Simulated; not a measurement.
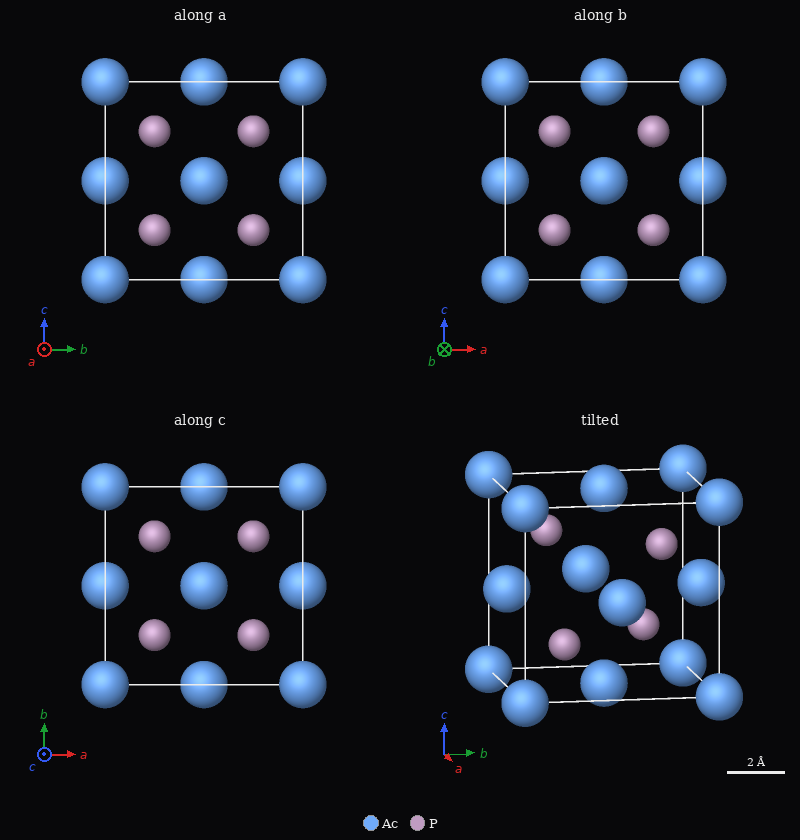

We look at a spheres-only model of the crystal along the a axis, along the b axis, along the c axis and slightly off an axis. The wireframe shows the conventional unit cell.

Lattice parameters: a = 7.0368 Å, b = 7.0368 Å, c = 7.0368 Å, α = 90.000°, β = 90.000°, γ = 90.000°.

**Give the structure in the form of a CIF in P1 with every atom of the cell.**

```cif
data_structure
_symmetry_space_group_name_H-M 'P 1'
_symmetry_Int_Tables_number 1
_cell_length_a 7.0368
_cell_length_b 7.0368
_cell_length_c 7.0368
_cell_angle_alpha 90.000
_cell_angle_beta 90.000
_cell_angle_gamma 90.000
_cell_volume 348.44
loop_
_atom_site_label
_atom_site_type_symbol
_atom_site_fract_x
_atom_site_fract_y
_atom_site_fract_z
_atom_site_occupancy
Ac1 Ac 0.0000 0.0000 0.0000 1
P1 P 0.2500 0.2500 0.7500 1
Ac2 Ac 0.0000 0.5000 0.5000 1
P2 P 0.2500 0.7500 0.2500 1
Ac3 Ac 0.5000 0.0000 0.5000 1
P3 P 0.7500 0.2500 0.2500 1
Ac4 Ac 0.5000 0.5000 0.0000 1
P4 P 0.7500 0.7500 0.7500 1
```

Starting structure: a structure type filled with these elements by a generator (whether the compound takes this form wasn't checked). Earlier steps of the study may have refined or changed the cell and positions. The program was used for an electronic-structure calculation on it.

At this level of theory the cell isn't at rest (stretched, at -4 GPa), so its distances can differ from those at equilibrium, the more so the softer the solid.

The PBEsol single point behind this (2 atoms in its input) needed 0.98 s (wall time) on 4 threads of Intel Xeon Platinum 8559C (Emerald Rapids). Command: `dft run input.yaml --threads 4 --pin off --max-ram 4096MiB --backend cpu --events-out ev --progress --plain --runs-dir out`. The host was shared, so the time is rough. The program was a development build.
